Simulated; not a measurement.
# Single-point calculation of SrCl2O4

The run: single-point calculation of SrCl2O4 (Ccce, 14 atoms in the cell). Method and program: DFT, PBE, plane waves, PAW.

The structure derives from an entry of the Crystallography Open Database. The run did not end well. Figures and captions count atoms from 1; the log counts them from 0 in places.

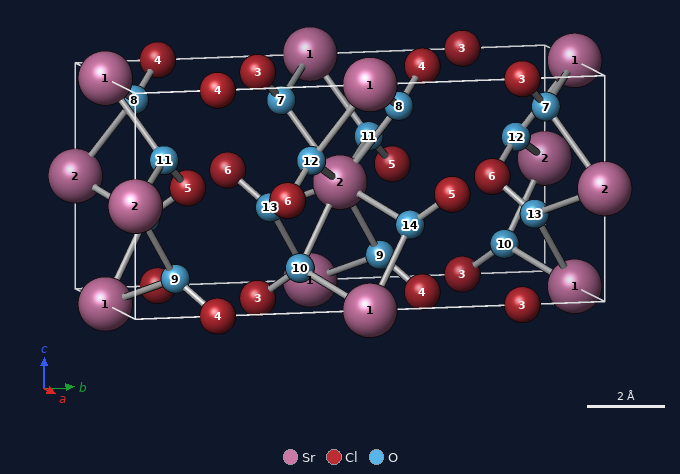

Fig. 1: The input geometry (ball-and-stick view of the cell 2 times as large as that of the calculation, set on its symmetry axes, seen slightly off an axis; atoms are numbered from 1 in the order of the input).

**Outcome**

| quantity | value |
| --- | --- |
| outcome | stopped at the time limit |
| space group (tolerance 0.01 Å) | Ccce (68) |
| hardware | 1 thread of Arm Neoverse V2, 24 GiB of memory available, shared host |
| wall time | 2.9 min |
| peak memory | 1.3 GiB |

**Diagnosis**

This input holds a deliberate fault: mixing far too weak (`scf.mixing`). So small a step barely moves the density in each iteration. The run was cut off by its time limit, so the output is incomplete. Warnings of the run: the field gradients leave out spin–orbit coupling.

**Input file**
```yaml
crystal:
  lattice:
    - [2.98995, -6.37595, 0.0]
    - [2.98995, 6.37595, 0.0]
    - [0.0, 0.0, 5.9787]
  atoms:
    - { symbol: Sr, position: [0.5, 0.5, 0.0] }
    - { symbol: Sr, position: [0.0, 0.0, 0.5] }
    - { symbol: Cl, position: [0.1754, 0.8246, 0.0] }
    - { symbol: Cl, position: [0.8246, 0.1754, 0.0] }
    - { symbol: Cl, position: [0.3246, 0.6754, 0.5] }
    - { symbol: Cl, position: [0.6754, 0.3246, 0.5] }
    - { symbol: O, position: [0.9496, 0.739, 0.8505] }
    - { symbol: O, position: [0.0504, 0.261, 0.8505] }
    - { symbol: O, position: [0.739, 0.9496, 0.1495] }
    - { symbol: O, position: [0.261, 0.0504, 0.1495] }
    - { symbol: O, position: [0.5504, 0.761, 0.6495] }
    - { symbol: O, position: [0.4496, 0.239, 0.6495] }
    - { symbol: O, position: [0.761, 0.5504, 0.3505] }
    - { symbol: O, position: [0.239, 0.4496, 0.3505] }
kpoints:
  mp_grid: { grid: [6, 6, 5] }
scf:
  occupations: { method: fermi_dirac, width: 0.05 }
  mixing: { algorithm: anderson, beta: 0.001, ndim: 1 }
  max_iter: 50
hamiltonian:
  xc: pbe
  pseudopotentials: { kind: paw }
output:
  forces: true
  stress: true
  populations: true
  efg:
    quadrupole_moments_barn: { Sr: 0.305, Cl: -0.08112, O: -0.02558 }
    contact_densities: true
```

Launched with:
```bash
dft run input.yaml --threads 1 --pin off --max-ram 3072MiB --backend cpu --events-out ev --progress --plain --runs-dir out
```

**Output**
```
Sr: output.efg is read without spin–orbit coupling, which moves field gradients at and beside such atoms by some per cent and up to a factor of two; PAW files take it under magnetization.noncollinear and magnetization.spin_orbit
Engine: dft, aarch64-unknown-linux-gnu
Pseudopotentials: kind: paw
Pseudopotential: Sr, paw, valence charge 10, recommended cutoff 420 eV (normal), Sr.paw
Pseudopotential: Cl, paw, valence charge 7, recommended cutoff 420 eV (normal), Cl.paw
Pseudopotential: O, paw, valence charge 6, recommended cutoff 420 eV (normal), O.paw
Functional definition: PBE
  parameter kappa = 0.804
  parameter beta = 0.06672455060314922
  exchange = pbe_x(kappa = kappa, mu = beta*pi^2/3)
  correlation = pbe_c(beta = beta)
Crystal: 14 atoms, lattice volume = 227.953 Å³
Basis set: ecut = 420 eV, 4451 PW (Γ), exchange–correlation on 96×96×80 points (8 copies of the dense FFT grid, shifted against one another)
Bands: 62, of which v1, the nominal top of the filled ones, is band 48 counted from 1 (47 counted from 0)
Symmetry: 8 space group operations
Space group: Ccce (ITA 68), of the structure as read, at distance tolerance 6.1e-5 Å
k-points: 39 of 180
Non-local potential: Sr, projectors of the file, l = 0: 3, l = 1: 2, l = 2: 2
Non-local potential: Cl, projectors of the file, l = 0: 2, l = 1: 2, l = 2: 2
Non-local potential: O, projectors of the file, l = 0: 2, l = 1: 2, l = 2: 1
PAW form: soft (Blöchl's): semilocal exchange-correlation on the pseudo side does not see the compensation charge
PAW one-centre angular grid: Sr, 110 points (default); XC on 64 Gauss nodes
PAW one-centre angular grid: Cl, 110 points (default); XC on 64 Gauss nodes
PAW one-centre angular grid: O, 110 points (default); XC on 64 Gauss nodes
Initial density: superposition of atomic densities (neutral atoms: chi_scale 0, normalization atom), corrected by the library's trained network
Initial wavefunctions: pseudopotential atomic-orbital guess
Functional: x = pbe(κ = 0.804, μ = 0.2195149727645171), c = pbe(β = 0.06672455060314922)
SCF iter   1: F=—  HF=-15937.658987 eV  |F-HF|=—  |Δ(HF+E_count)|=         —  Δρ=1.85e-3  dr2=2.16e-3  ethr=1.77e-3  ⟨swp⟩=9.4  Hψ=13009  notcnv=0  defer=20
preconditioner: auto → Resta (q_TF=auto, 2.362 Å⁻¹)  ε∞=3.7  [insulator: Δε(μ)=2.388 eV  Ē_g=14.486 eV  σ=0.050 eV  W_gap=1.00  n_scr=54 (ndim 1)  ℏωp=23.6 eV  f_vac=0.041  D(μ)=0.00/eV (n_scr^D=0)  ε∞_Penn≈3.7]
SCF iter   2: F=—  HF=-15937.662087 eV  |F-HF|=—  |Δ(HF+E_count)|=   3.10e-3  Δρ=1.79e-3  dr2=1.63e-3  ethr=2.25e-6  ⟨swp⟩=3.2  Hψ=5333  notcnv=0  defer=65
SCF iter   3: F=—  HF=-15937.662097 eV  |F-HF|=—  |Δ(HF+E_count)|=   9.69e-6  Δρ=1.79e-3  dr2=1.62e-3  ethr=1.69e-6  ⟨swp⟩=1.0  Hψ=2188  notcnv=0  defer=65
SCF iter   4: F=—  HF=-15937.662104 eV  |F-HF|=—  |Δ(HF+E_count)|=   7.57e-6  Δρ=1.79e-3  dr2=1.62e-3  ethr=1.69e-6  ⟨swp⟩=1.0  Hψ=2188  notcnv=0  defer=65
SCF iter   5: F=—  HF=-15937.662107 eV  |F-HF|=—  |Δ(HF+E_count)|=   3.04e-6  Δρ=1.79e-3  dr2=1.61e-3  ethr=1.68e-6  ⟨swp⟩=1.0  Hψ=2188  notcnv=0  defer=65
SCF iter   6: F=—  HF=-15937.662109 eV  |F-HF|=—  |Δ(HF+E_count)|=   1.69e-6  Δρ=1.78e-3  dr2=1.61e-3  ethr=1.68e-6  ⟨swp⟩=1.0  Hψ=2188  notcnv=0  defer=65
SCF iter   7: F=—  HF=-15937.662109 eV  |F-HF|=—  |Δ(HF+E_count)|=   3.10e-7  Δρ=1.78e-3  dr2=1.61e-3  ethr=1.68e-6  ⟨swp⟩=1.0  Hψ=2188  notcnv=0  defer=65
SCF iter   8: F=—  HF=-15937.662114 eV  |F-HF|=—  |Δ(HF+E_count)|=   5.18e-6  Δρ=1.78e-3  dr2=1.60e-3  ethr=1.67e-6  ⟨swp⟩=1.0  Hψ=2188  notcnv=0  defer=65
SCF iter   9: F=—  HF=-15937.662119 eV  |F-HF|=—  |Δ(HF+E_count)|=   4.66e-6  Δρ=1.78e-3  dr2=1.60e-3  ethr=1.67e-6  ⟨swp⟩=1.0  Hψ=2188  notcnv=0  defer=65
SCF iter  10: F=—  HF=-15937.662127 eV  |F-HF|=—  |Δ(HF+E_count)|=   8.70e-6  Δρ=1.78e-3  dr2=1.60e-3  ethr=1.67e-6  ⟨swp⟩=1.0  Hψ=2188  notcnv=0  defer=65
SCF iter  11: F=—  HF=-15937.662128 eV  |F-HF|=—  |Δ(HF+E_count)|=   7.60e-7  Δρ=1.78e-3  dr2=1.59e-3  ethr=1.66e-6  ⟨swp⟩=1.0  Hψ=2188  notcnv=0  defer=65
SCF iter  12: F=—  HF=-15937.662125 eV  |F-HF|=—  |Δ(HF+E_count)|=   3.22e-6  Δρ=1.77e-3  dr2=1.59e-3  ethr=1.66e-6  ⟨swp⟩=1.0  Hψ=2188  notcnv=0  defer=65
SCF iter  13: F=—  HF=-15937.662136 eV  |F-HF|=—  |Δ(HF+E_count)|=   1.15e-5  Δρ=1.77e-3  dr2=1.59e-3  ethr=1.66e-6  ⟨swp⟩=1.0  Hψ=2188  notcnv=0  defer=65
SCF iter  14: F=—  HF=-15937.662137 eV  |F-HF|=—  |Δ(HF+E_count)|=   9.72e-7  Δρ=1.77e-3  dr2=1.58e-3  ethr=1.65e-6  ⟨swp⟩=1.0  Hψ=2188  notcnv=0  defer=65
SCF iter  15: F=—  HF=-15937.662144 eV  |F-HF|=—  |Δ(HF+E_count)|=   7.25e-6  Δρ=1.77e-3  dr2=1.58e-3  ethr=1.65e-6  ⟨swp⟩=1.0  Hψ=2188  notcnv=0  defer=65
SCF iter  16: F=—  HF=-15937.662148 eV  |F-HF|=—  |Δ(HF+E_count)|=   3.65e-6  Δρ=1.77e-3  dr2=1.58e-3  ethr=1.65e-6  ⟨swp⟩=1.0  Hψ=2188  notcnv=0  defer=65
SCF iter  17: F=—  HF=-15937.662148 eV  |F-HF|=—  |Δ(HF+E_count)|=   2.88e-7  Δρ=1.77e-3  dr2=1.57e-3  ethr=1.64e-6  ⟨swp⟩=1.0  Hψ=2188  notcnv=0  defer=65
SCF iter  18: F=—  HF=-15937.662150 eV  |F-HF|=—  |Δ(HF+E_count)|=   1.99e-6  Δρ=1.76e-3  dr2=1.57e-3  ethr=1.64e-6  ⟨swp⟩=1.0  Hψ=2188  notcnv=0  defer=65
SCF iter  19: F=—  HF=-15937.662196 eV  |F-HF|=—  |Δ(HF+E_count)|=   4.58e-5  Δρ=1.76e-3  dr2=1.57e-3  ethr=1.64e-6  ⟨swp⟩=1.0  Hψ=2188  notcnv=0  defer=65
SCF iter  20: F=—  HF=-15937.662192 eV  |F-HF|=—  |Δ(HF+E_count)|=   3.51e-6  Δρ=1.76e-3  dr2=1.56e-3  ethr=1.63e-6  ⟨swp⟩=1.0  Hψ=2188  notcnv=0  defer=65
SCF iter  21: F=—  HF=-15937.662202 eV  |F-HF|=—  |Δ(HF+E_count)|=   9.88e-6  Δρ=1.76e-3  dr2=1.56e-3  ethr=1.63e-6  ⟨swp⟩=1.0  Hψ=2188  notcnv=0  defer=65
SCF iter  22: F=—  HF=-15937.662198 eV  |F-HF|=—  |Δ(HF+E_count)|=   3.59e-6  Δρ=1.76e-3  dr2=1.56e-3  ethr=1.63e-6  ⟨swp⟩=1.0  Hψ=2188  notcnv=0  defer=65
SCF iter  23: F=—  HF=-15937.662205 eV  |F-HF|=—  |Δ(HF+E_count)|=   6.38e-6  Δρ=1.76e-3  dr2=1.56e-3  ethr=1.62e-6  ⟨swp⟩=1.0  Hψ=2188  notcnv=0  defer=65
SCF iter  24: F=—  HF=-15937.662207 eV  |F-HF|=—  |Δ(HF+E_count)|=   2.24e-6  Δρ=1.75e-3  dr2=1.55e-3  ethr=1.62e-6  ⟨swp⟩=1.0  Hψ=2188  notcnv=0  defer=65
SCF iter  25: F=—  HF=-15937.662209 eV  |F-HF|=—  |Δ(HF+E_count)|=   1.64e-6  Δρ=1.75e-3  dr2=1.55e-3  ethr=1.62e-6  ⟨swp⟩=1.0  Hψ=2188  notcnv=0  defer=65
SCF iter  26: F=—  HF=-15937.662217 eV  |F-HF|=—  |Δ(HF+E_count)|=   8.15e-6  Δρ=1.75e-3  dr2=1.55e-3  ethr=1.61e-6  ⟨swp⟩=1.0  Hψ=2188  notcnv=0  defer=65
SCF iter  27: F=—  HF=-15937.662222 eV  |F-HF|=—  |Δ(HF+E_count)|=   4.97e-6  Δρ=1.75e-3  dr2=1.54e-3  ethr=1.61e-6  ⟨swp⟩=1.0  Hψ=2188  notcnv=0  defer=65
SCF iter  28: F=—  HF=-15937.662225 eV  |F-HF|=—  |Δ(HF+E_count)|=   3.04e-6  Δρ=1.75e-3  dr2=1.54e-3  ethr=1.61e-6  ⟨swp⟩=1.0  Hψ=2188  notcnv=0  defer=65
SCF iter  29: F=—  HF=-15937.662235 eV  |F-HF|=—  |Δ(HF+E_count)|=   1.03e-5  Δρ=1.75e-3  dr2=1.54e-3  ethr=1.60e-6  ⟨swp⟩=1.0  Hψ=2188  notcnv=0  defer=65
SCF iter  30: F=—  HF=-15937.662233 eV  |F-HF|=—  |Δ(HF+E_count)|=   2.00e-6  Δρ=1.74e-3  dr2=1.53e-3  ethr=1.60e-6  ⟨swp⟩=1.0  Hψ=2188  notcnv=0  defer=65
SCF iter  31: F=—  HF=-15937.662070 eV  |F-HF|=—  |Δ(HF+E_count)|=   1.63e-4  Δρ=1.74e-3  dr2=1.53e-3  ethr=1.04e-6  ⟨swp⟩=8.9  Hψ=7370  notcnv=0
Mixer restart at iter 31: flushing history
iteration 31: the SCF's residuals had fallen too slowly under its mixing. It goes on by minimising its free energy, and can end on another state than longer mixing would; under `scf.algorithm: density_mixing` no SCF does so, but by `scf.convergence.dm_fallback`
SCF iter  32: F=—  HF=-15937.668620 eV  |F-HF|=—  |Δ(HF+E_count)|=   6.55e-3  Δρ=2.82e-4  dr2=1.53e-4  ethr=1.04e-6  ⟨swp⟩=7.6  Hψ=17573  notcnv=0
SCF iter  33: F=—  HF=-15937.668596 eV  |F-HF|=—  |Δ(HF+E_count)|=   2.41e-5  Δρ=1.17e-4  dr2=3.91e-5  ethr=1.60e-7  ⟨swp⟩=5.4  Hψ=10019  notcnv=0
SCF iter  34: F=—  HF=-15937.668582 eV  |F-HF|=—  |Δ(HF+E_count)|=   1.36e-5  Δρ=1.47e-5  dr2=5.15e-7  ethr=4.07e-8  ⟨swp⟩=4.2  Hψ=6942  notcnv=0
```

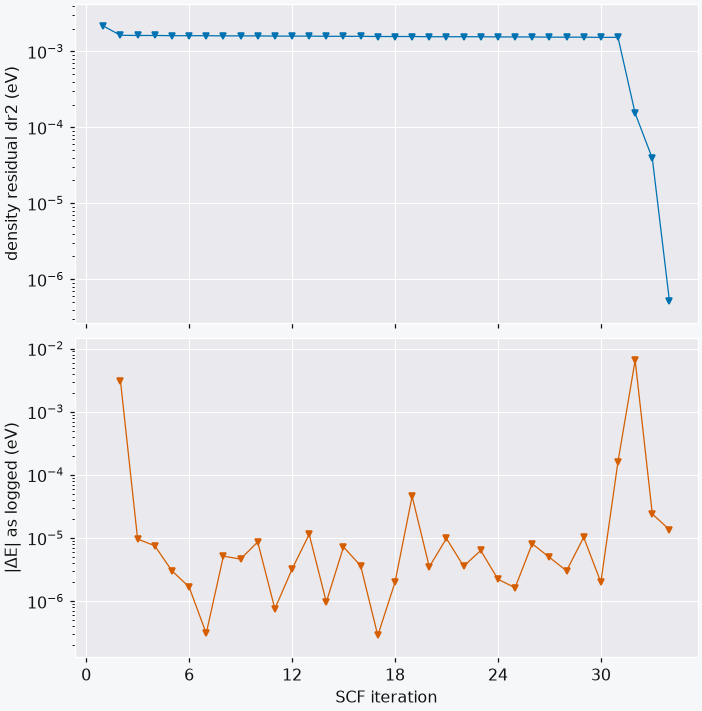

Fig. 2: Convergence of the self-consistent field: density residual dr2 and size of the energy change against the SCF iteration. The run ended after 34 iterations.
